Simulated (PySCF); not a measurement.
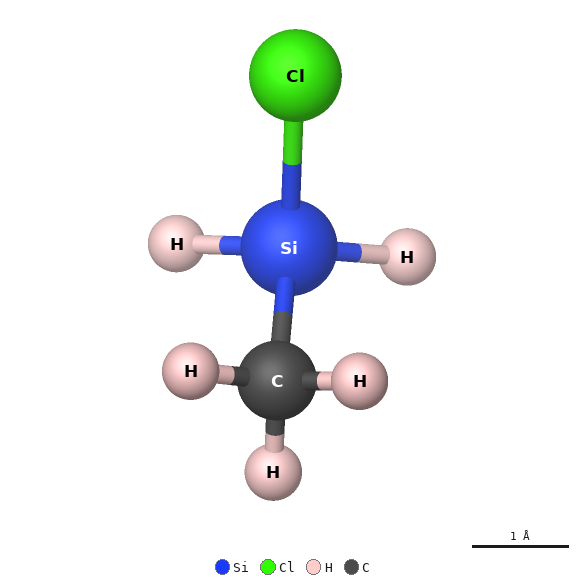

Ball-and-stick drawing of a structure.

The computed structure is the end point of a PBE0-D4/def2-TZVP optimisation. No frequency run is at hand to confirm it as a minimum.

Which formula does it have?

Answer. CH₅ClSi, 8 atoms: 1 carbon, 5 hydrogen, 1 chlorine and 1 silicon.

How many atoms are distinct by symmetry?

Answer. 6: 1 Si, 1 Cl, 2 H, 1 C, 2 H, 1 H.

Which point group does it belong to?

Answer. Cs.

Time and hardware: a run of the PBE0-D4/def2-TZVP relaxation behind this (8 atoms in its input) needed 17 s (wall time) on 4 threads of Arm Neoverse V2. The host was shared with other jobs.
